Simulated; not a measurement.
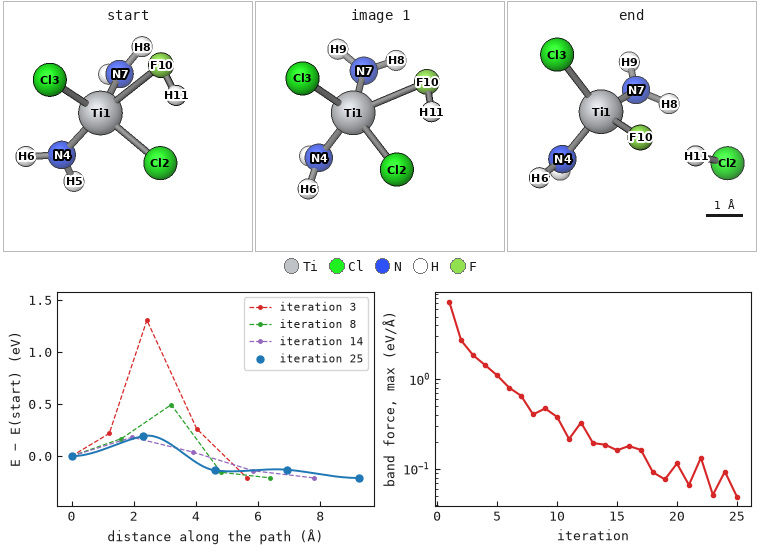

NEB run on TiN$_{2}$H$_{5}$Cl$_{2}$F. Images are numbered from 0 (start) to 4 (end). The plot follows the band through its iterations. Style: ball-and-stick. Shown from a free direction.

Theory: RKS BLYP-D4/def2-SVP. Run with 3 movable images; no climbing image; force threshold 0.05 eV/Å; iteration limit 60; starting path through a guess of the saddle point.

Judge this run.

Answer. The run is converged, with reservations. The band converged in 25 iterations. The largest component of the band force went from 7.4 to 0.049 eV/Å. No image climbed, so unless symmetry puts the highest image on the saddle point, the true maximum along this path can be higher. So few images resolve the path coarsely. The first iteration put the highest image at 2.868 eV. The highest point, image 1, lies 0.193 eV above the start and 0.402 eV above the end; the end is at −0.209 eV relative to the start.

Run time: the BLYP-D4/def2-SVP path search behind this (11 atoms in its input) took 2.8 min of wall time on 4 threads of Arm Neoverse V1, with a peak memory of 0.22 GiB. The host was shared, so the time is rough. The program was a development build.
